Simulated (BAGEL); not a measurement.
**A workflow on C3H7BO2 (SMILES CBOC(C)=O)**

We compute a single-point energy (HF/cc-pVDZ), then the energy (CASSCF(2,2)/cc-pVDZ), then the energy (NEVPT2(2,2)/cc-pVDZ) of C3H7BO2. 

Program for the calculation: BAGEL 1.2.2.

4 further runs of the same task are left out: 4 set aside as unsound or not needed.

**1. The molecule**

The species is C3H7BO2 (13 atoms), meant as a singlet with charge 0. SMILES: `CBOC(C)=O`. Geometry: relaxed at PBE0-D4/def2-TZVP. This is one conformer, not always the lowest.

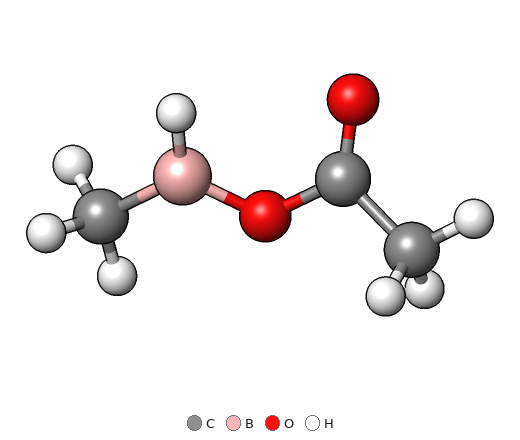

Viewed from a chosen angle; carbon grey, boron pink, oxygen red, hydrogen white.

**2. A single-point energy at HF/cc-pVDZ (density fitting with cc-pvdz-jkfit) (run 1)**

calc.json

```json
{ "bagel": [

{
  "title": "molecule",
  "basis": "cc-pvdz.json",
  "df_basis": "cc-pvdz-jkfit",
  "angstrom": true,
  "geometry": [
    { "atom": "C", "xyz": [      -2.059100,      -1.347600,       0.172200 ] },
    { "atom": "B", "xyz": [      -1.211100,      -0.092700,      -0.173400 ] },
    { "atom": "O", "xyz": [       0.156900,      -0.174900,      -0.049100 ] },
    { "atom": "C", "xyz": [       0.998700,       0.809100,      -0.493800 ] },
    { "atom": "C", "xyz": [       2.271700,       0.821300,       0.287900 ] },
    { "atom": "O", "xyz": [       0.732800,       1.521000,      -1.412900 ] },
    { "atom": "H", "xyz": [      -1.472600,      -2.201600,       0.514500 ] },
    { "atom": "H", "xyz": [      -2.814500,      -1.104100,       0.926800 ] },
    { "atom": "H", "xyz": [      -2.629500,      -1.648100,      -0.715200 ] },
    { "atom": "H", "xyz": [      -1.691100,       0.949100,      -0.511900 ] },
    { "atom": "H", "xyz": [       2.940400,       1.584000,      -0.102500 ] },
    { "atom": "H", "xyz": [       2.743400,      -0.161700,       0.231100 ] },
    { "atom": "H", "xyz": [       2.054400,       1.011500,       1.341200 ] }
  ]
},

{
  "title": "hf"
},

{
  "title": "print",
  "file": "orbitals.molden",
  "orbitals": true
}

]}
```

The basis set cc-pVDZ is read from a file made from the Basis Set Exchange's data (not shown).

Launch:

```console
$ BAGEL_NUM_THREADS=1 BAGEL calc.json > calc.out
```

Standard output:

```text
* using 1 threads per process

  ===============================================================
  ===============================================================

  *** Geometry ***

  { "atom" : "C", "xyz" : [     -3.891135,     -2.546595,      0.325411 ] },
  { "atom" : "B", "xyz" : [     -2.288647,     -0.175178,     -0.327679 ] },
  { "atom" : "O", "xyz" : [      0.296498,     -0.330513,     -0.092786 ] },
  { "atom" : "C", "xyz" : [      1.887269,      1.528977,     -0.933147 ] },
  { "atom" : "C", "xyz" : [      4.292891,      1.552032,      0.544052 ] },
  { "atom" : "O", "xyz" : [      1.384791,      2.874273,     -2.669994 ] },
  { "atom" : "H", "xyz" : [     -2.782811,     -4.160421,      0.972264 ] },
  { "atom" : "H", "xyz" : [     -5.318634,     -2.086447,      1.751398 ] },
  { "atom" : "H", "xyz" : [     -4.969035,     -3.114458,     -1.351532 ] },
  { "atom" : "H", "xyz" : [     -3.195716,      1.793539,     -0.967351 ] },
  { "atom" : "H", "xyz" : [      5.556551,      2.993326,     -0.193697 ] },
  { "atom" : "H", "xyz" : [      5.184275,     -0.305569,      0.436716 ] },
  { "atom" : "H", "xyz" : [      3.882253,      1.911458,      2.534501 ] },

  Number of auxiliary basis functions:      581

  Since a DF basis is specified, we compute 2- and 3-index integrals:
    o Being stored without compression. Storage requirement is 0.066 GB

  Number of basis functions:      119
  Number of electrons      :       46

    * METHOD: MOLECULE                             0.43

  *** RHF ***

  === Nuclear Repulsion ===
   219.6678931770

      * DIIS with orbital gradients will be used.

  === RHF iteration (cc-pvdz.json) ===
      0       -291.84770120          0.01436834           0.14
      1       -292.08505005          0.00883965           0.14
      2       -292.17450285          0.00174214           0.14
      3       -292.17858038          0.00075116           0.14
      4       -292.17931003          0.00016739           0.14
      5       -292.17937515          0.00008637           0.14
      6       -292.17939363          0.00003780           0.14
      7       -292.17940058          0.00000916           0.14
      8       -292.17940083          0.00000373           0.14
      9       -292.17940085          0.00000145           0.14
     10       -292.17940085          0.00000062           0.14
     11       -292.17940085          0.00000020           0.14
     12       -292.17940085          0.00000007           0.14
     13       -292.17940085          0.00000003           0.13
     14       -292.17940085          0.00000001           0.13
     15       -292.17940085          0.00000001           0.13
    * SCF iteration converged.

    * Permanent dipole moment:
           (   -0.284606,     0.444922,    -0.795769) a.u.

    * METHOD: HF                                   2.48

    * METHOD: PRINT                                0.04

  ===============================================================
```

It took 3.3 s on 1 thread of Arm Neoverse V1, shared host; peak memory 0.2 GiB.

**3. The energy at CASSCF(2,2)/cc-pVDZ (density fitting with cc-pvdz-jkfit) (run 2)**

input.json

```json
{ "bagel" : [

{
  "title" : "molecule",
  "basis" : "cc-pvdz.json",
  "df_basis" : "cc-pvdz-jkfit",
  "angstrom" : true,
  "geometry" : [
    { "atom" : "C", "xyz" : [   -2.059100,   -1.347600,    0.172200 ] },
    { "atom" : "B", "xyz" : [   -1.211100,   -0.092700,   -0.173400 ] },
    { "atom" : "O", "xyz" : [    0.156900,   -0.174900,   -0.049100 ] },
    { "atom" : "C", "xyz" : [    0.998700,    0.809100,   -0.493800 ] },
    { "atom" : "C", "xyz" : [    2.271700,    0.821300,    0.287900 ] },
    { "atom" : "O", "xyz" : [    0.732800,    1.521000,   -1.412900 ] },
    { "atom" : "H", "xyz" : [   -1.472600,   -2.201600,    0.514500 ] },
    { "atom" : "H", "xyz" : [   -2.814500,   -1.104100,    0.926800 ] },
    { "atom" : "H", "xyz" : [   -2.629500,   -1.648100,   -0.715200 ] },
    { "atom" : "H", "xyz" : [   -1.691100,    0.949100,   -0.511900 ] },
    { "atom" : "H", "xyz" : [    2.940400,    1.584000,   -0.102500 ] },
    { "atom" : "H", "xyz" : [    2.743400,   -0.161700,    0.231100 ] },
    { "atom" : "H", "xyz" : [    2.054400,    1.011500,    1.341200 ] }
  ]
},
{
  "title" : "hf"
},
{
  "title" : "casscf",
  "nstate" : 1,
  "nact" : 2,
  "nclosed" : 22,
  "active" : [21, 26],
  "maxiter" : 200,
  "natocc" : true
},
{
  "title" : "print",
  "file" : "orbitals.molden",
  "orbitals" : true
}

]}
```

The basis set cc-pVDZ is read from a file made from the Basis Set Exchange's data (not shown).

Launch:

```console
$ BAGEL_NUM_THREADS=1 BAGEL input.json > input.out
```

Standard output:

```text
* using 1 threads per process

  ===============================================================
  ===============================================================

  *** Geometry ***

  { "atom" : "C", "xyz" : [     -3.891135,     -2.546595,      0.325411 ] },
  { "atom" : "B", "xyz" : [     -2.288647,     -0.175178,     -0.327679 ] },
  { "atom" : "O", "xyz" : [      0.296498,     -0.330513,     -0.092786 ] },
[... 9 lines of this table left out ...]
  { "atom" : "H", "xyz" : [      3.882253,      1.911458,      2.534501 ] },

  Number of auxiliary basis functions:      581

  Since a DF basis is specified, we compute 2- and 3-index integrals:
    o Being stored without compression. Storage requirement is 0.066 GB

[... 18 lines left out ...]
    * SCF iteration converged.
[... 1 line left out ...]
    * Permanent dipole moment:
[... 8 lines left out ...]
    ==== Active orbitals : =====
         Orbital 21
         Orbital 26
    ============================

    * nstate   :      1
    * nclosed  :     22
    * nact     :      2
    * nvirt    :     95
  === CASSCF iteration (cc-pvdz.json) ===

    * Using the second-order algorithm

      0  0      -292.18068270     2.67e-04      0.04

      1  0      -292.20281222     1.28e-03      0.68
[... 33 lines of this table left out ...]
     18  0      -292.20804742     5.52e-09      0.60

    * Second-order optimization converged. *

     guess   0:   closed 1.                   open ..

  === FCI iteration ===

      0  0      -292.17758313     8.78e-02      0.00
      1  0      -292.20743096     9.99e-03      0.00
      2  0 *    -292.20804742     1.89e-16      0.00

     * ci vector, state   0, <S^2> = 0.0000
       2.     0.9851880879
       .2    -0.1714772042

    * METHOD: CASSCF                              17.43

    * METHOD: PRINT                                0.04

  ===============================================================
```

Run time: 21 s. Hardware: 1 thread of Arm Neoverse V1, shared host; peak memory 0.2 GiB.

**4. The energy at NEVPT2(2,2)/cc-pVDZ (density fitting with cc-pvtz-jkfit, 2 states averaged) (run 3)**

input.json

```json
{ "bagel": [

{
  "title": "molecule",
  "basis": "cc-pvdz.json",
  "df_basis": "cc-pvtz-jkfit",
  "geometry": [
    { "atom": "C", "xyz": [    -3.89113506,    -2.54659493,     0.32541084 ] },
    { "atom": "B", "xyz": [    -2.28864731,    -0.17517761,    -0.32767851 ] },
    { "atom": "O", "xyz": [     0.29649803,    -0.33051310,    -0.09278555 ] },
    { "atom": "C", "xyz": [     1.88726948,     1.52897741,    -0.93314676 ] },
    { "atom": "C", "xyz": [     4.29289084,     1.55203207,     0.54405215 ] },
    { "atom": "O", "xyz": [     1.38479130,     2.87427344,    -2.66999404 ] },
    { "atom": "H", "xyz": [    -2.78281069,    -4.16042104,     0.97226409 ] },
    { "atom": "H", "xyz": [    -5.31863418,    -2.08644661,     1.75139817 ] },
    { "atom": "H", "xyz": [    -4.96903484,    -3.11445763,    -1.35153212 ] },
    { "atom": "H", "xyz": [    -3.19571585,     1.79353906,    -0.96735080 ] },
    { "atom": "H", "xyz": [     5.55655070,     2.99332618,    -0.19369693 ] },
    { "atom": "H", "xyz": [     5.18427465,    -0.30556871,     0.43671571 ] },
    { "atom": "H", "xyz": [     3.88225335,     1.91145798,     2.53450068 ] }
  ]
},

{ "title": "hf" },

{
  "title": "nevpt2",
  "nstate": 2,
  "nact": 2,
  "nclosed": 22,
  "nspin": 0,
  "active": [21, 26],
  "maxiter": 200,
  "natocc": true,
  "ncore": 6,
  "istate": 0
}

]}
```

The basis set cc-pVDZ is read from a file made from the Basis Set Exchange's data (not shown).

Launch:

```console
$ BAGEL_NUM_THREADS=1 BAGEL input.json > input.out
```

Standard output:

```text
* using 1 threads per process

  ===============================================================
  ===============================================================

  *** Geometry ***

  { "atom" : "C", "xyz" : [     -3.891135,     -2.546595,      0.325411 ] },
  { "atom" : "B", "xyz" : [     -2.288647,     -0.175178,     -0.327679 ] },
  { "atom" : "O", "xyz" : [      0.296498,     -0.330513,     -0.092786 ] },
[... 9 lines of this table left out ...]
  { "atom" : "H", "xyz" : [      3.882253,      1.911458,      2.534501 ] },

  Number of auxiliary basis functions:      684

  Since a DF basis is specified, we compute 2- and 3-index integrals:
    o Being stored without compression. Storage requirement is 0.077 GB

[... 18 lines left out ...]
    * SCF iteration converged.
[... 1 line left out ...]
    * Permanent dipole moment:
[... 28 lines left out ...]
    * Second-order optimization converged. *
[... 4 lines left out ...]
  === FCI iteration ===

      0  0      -292.16653358     4.89e-03      0.00
      0  1      -291.96959230     6.51e-06      0.00

      1  0 *    -292.16667730     3.33e-16      0.00
      1  1 *    -291.96959230     4.35e-16      0.00

     * ci vector, state   0, <S^2> = 0.0000
       2.    -0.9998901064

     * ci vector, state   1, <S^2> = 0.0000
       ab    -0.7071055172
       ba    -0.7071055172

  === DF-NEVPT2 calculation ===

    * 3-index integral transformation done
    * assembly done

      NEVPT2 state 0 correlation energy:   -0.8775152666      0.68

          (+0)     -0.6621064048
          (+0)'    -0.0333823174
          (+1)     -0.0620679534
          (+1)'    -0.0077816638
          (+2)     -0.0098508139
          (-1)     -0.0865029286
          (-1)'    -0.0029305769
          (-2)     -0.0128926077

      NEVPT2 state 0 total energy:       -293.0441925706

    * METHOD: NEVPT2                              15.27

  ===============================================================
```

It took 20 s on 1 thread of Arm Neoverse V1, shared host; peak memory 0.23 GiB.

**5. Results**

| quantity | value |
| --- | --- |
| run 1, HF/cc-pVDZ: total energy | -292.17940 Eh |
| run 1, HF/cc-pVDZ: dipole moment | 2.43 D |
| run 1, HF/cc-pVDZ: HOMO energy | -12.16 eV |
| run 1, HF/cc-pVDZ: LUMO energy | 3.46 eV |
| run 1, HF/cc-pVDZ: HOMO–LUMO gap | 15.62 eV |
| run 2, CASSCF(2,2)/cc-pVDZ: total energy | -292.20805 Eh |
| run 3, NEVPT2(2,2)/cc-pVDZ: energy of root 0 | -293.04419 Eh |
